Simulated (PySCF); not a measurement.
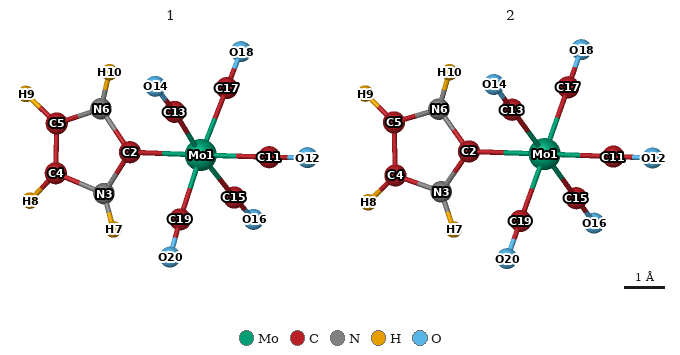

Two geometries of C$_{8}$H$_{4}$MoN$_{2}$O$_{5}$, drawn at one scale. One is the start of a relaxation, the other its converged end. A ball-and-stick model, seen at a tilt.

Method: PBE0-D3(BJ)/def2-SVP geometry optimisation, gas phase (PySCF 2.14.0, density-fitted response routines). 

**Which one is relaxed?**

Structure 2 is the relaxed one. The start comes from GFN2-xTB. Its atoms were then displaced at random by about 0.03 Å. Over 11 geometry steps the energy falls by 177.4 kJ/mol. The atom that moves furthest after the best rigid fit is C13 (0.15 Å). Largest moves by element: C 0.15 Å, O 0.13 Å, Mo 0.12 Å, H 0.10 Å, N 0.09 Å. Near-neighbour distances that change, for instance: Mo1–C13 1.824 → 2.040 Å, Mo1–C19 1.913 → 2.038 Å, C4–C5 1.265 → 1.358 Å, Mo1–C2 2.138 → 2.216 Å. Bond angles that change, for instance: C2–N3–C4 106.3° → 112.9°, N3–C4–H8 117.3° → 123.2°, C13–Mo1–C19 95.8° → 90.0°.

The PBE0-D3(BJ)/def2-SVP geometry optimisation behind this (20 atoms in its input) took 8.9 min of wall time on 2 threads of Intel Xeon Platinum 8259CL, with a peak memory of 2.1 GiB. The host was shared with other jobs, which can slow a run.
